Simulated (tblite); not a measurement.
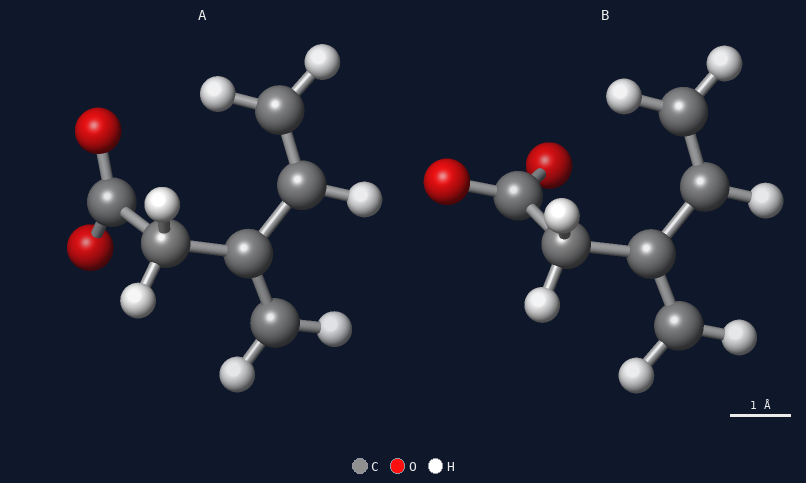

Two geometries of C6H7O2 (charge −1), drawn at one scale. One is the start of a relaxation, the other its converged end. The picture is a ball-and-stick view, seen face on.

Theory: GFN2-xTB geometry optimisation, gas phase in tblite. 

Which of the two is the end point?

Structure A is the relaxed one. The largest move after the best rigid fit is that of an O atom, 1.68 Å. Largest moves by element: O 1.68 Å, H 0.39 Å, C 0.22 Å. Near-neighbour distances that change, for instance: C–O 1.389 → 1.228 Å, C–C 1.498 → 1.630 Å, C–O 1.264 → 1.232 Å, C–H 1.121 → 1.090 Å. Bond angles that change, for instance: O–C–O 120.8° → 130.8°, C–C–O 123.0° → 114.7°, C–C–H 115.9° → 121.6°. Groups turn about C–C by about 75°. The energy falls by 22.3 kcal/mol in 128 geometry steps. Cost: 2.5 s on 1 thread of Intel(R) Xeon(R) Processor @ 2.50GHz, with other jobs on the host.
